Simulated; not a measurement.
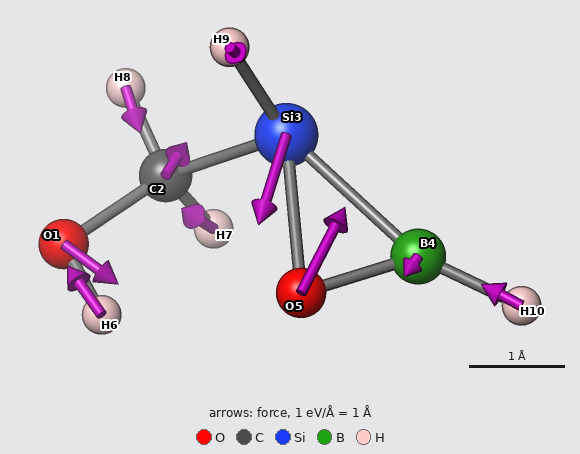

Starting geometry of CH5BO2Si with the computed forces as purple arrows. The picture is a ball-and-stick view, seen at a tilt.

The start comes from PBE-D4/def2-SVP.

Level of theory: RKS PBE0-D4/def2-TZVP. (force threshold 0.005 eV/Å; at most 150 steps)

Question: Is this structure relaxed? If not, where do the atoms go?

Answer: It isn't relaxed: the largest force vector, on O atoms, is 1.12 eV/Å. The final displacements have little in common with the starting forces (cosine between the two patterns 0.18). Over 14 accepted moves (15 points after the start) the energy falls by 0.109 eV. Largest force component: 1.1 eV/Å at the start, 0.0028 eV/Å at the end. The line search rejected the trial step at point 11 of the run, counted from 0. The atom that moves furthest after the best rigid fit is H6 (0.45 Å). Largest moves by element: H 0.45 Å, O 0.27 Å, Si 0.19 Å, B 0.16 Å, C 0.06 Å. Near-neighbour distances that change, for instance: Si3–O5 1.856 → 1.761 Å, Si3–B4 1.945 → 1.904 Å, C2–Si3 1.913 → 1.884 Å, B4–H10 1.212 → 1.190 Å. Among the angles between lasting bonds that change: C2–Si3–O5 99.7° → 108.6°, Si3–B4–H10 161.2° → 165.9°, C2–Si3–B4 120.0° → 124.2°. Cost: 34 s on 4 threads of Intel Xeon Platinum 8375C @ 2.90GHz, on a shared host.
